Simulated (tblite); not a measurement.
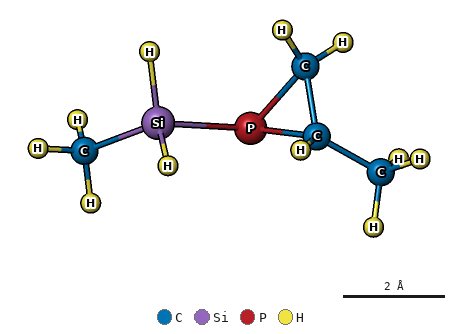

C$_{4}$H$_{11}$PSi, before the relaxation. The picture is a ball-and-stick view, seen face on.

Level of theory: GFN2-xTB geometry optimisation, gas phase (tblite).

```xyz
17

C     3.1781   -0.1055   -0.5461
Si    1.6751    0.0770    0.5143
P    -0.1191   -0.6052   -0.6087
C    -1.2615   -1.0595    0.7513
C    -1.4597    0.3213    0.2553
C    -2.6981    0.6598   -0.5206
H     3.3232   -1.1387   -0.8568
H     3.0919    0.5088   -1.4481
H     4.0772    0.2165   -0.0156
H     1.4702    1.4855    0.9326
H     1.7946   -0.7637    1.7452
H    -0.8450   -1.2057    1.7525
H    -2.0047   -1.8195    0.5177
H    -1.1629    1.1488    0.8843
H    -2.5258    1.5489   -1.1453
H    -3.0350   -0.1581   -1.1486
H    -3.5056    0.9013    0.1786
```

> Predict the outcome.

H17 moves most after the best rigid fit: 0.086 Å. By element the largest moves are H 0.086 Å, Si 0.049 Å, P 0.032 Å, C 0.025 Å. Among the contacts that change: C1–Si2 1.848 → 1.895 Å, Si2–P3 2.224 → 2.248 Å, Si2–H11 1.495 → 1.473 Å, P3–C4 1.833 → 1.851 Å. Bond angles that change, for instance: P3–Si2–H11 107.9° → 111.4°, P3–Si2–H10 108.8° → 111.9°, C1–Si2–P3 109.6° → 106.8°. Over 48 geometry steps the energy falls by 7.89 kJ/mol.

The structure at the end:

```xyz
17

C     3.1739   -0.1107   -0.5586
Si    1.6545    0.0748    0.5584
P    -0.1181   -0.6234   -0.6356
C    -1.2613   -1.0521    0.7557
C    -1.4532    0.3356    0.2365
C    -2.7142    0.6628   -0.5230
H     3.3118   -1.1431   -0.8657
H     3.0770    0.4892   -1.4584
H     4.0727    0.2064   -0.0409
H     1.5097    1.4770    0.9865
H     1.8246   -0.7224    1.7854
H    -0.8394   -1.1864    1.7428
H    -2.0318   -1.7737    0.5131
H    -1.1130    1.1403    0.8814
H    -2.5827    1.5674   -1.1136
H    -2.9779   -0.1521   -1.1943
H    -3.5395    0.8225    0.1721
```

The end point in the same view:

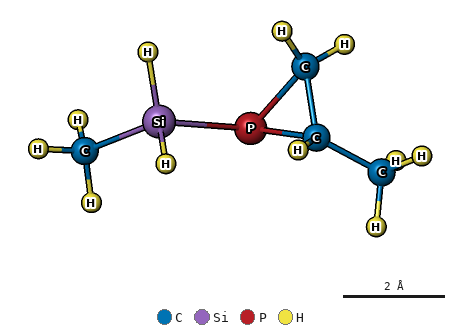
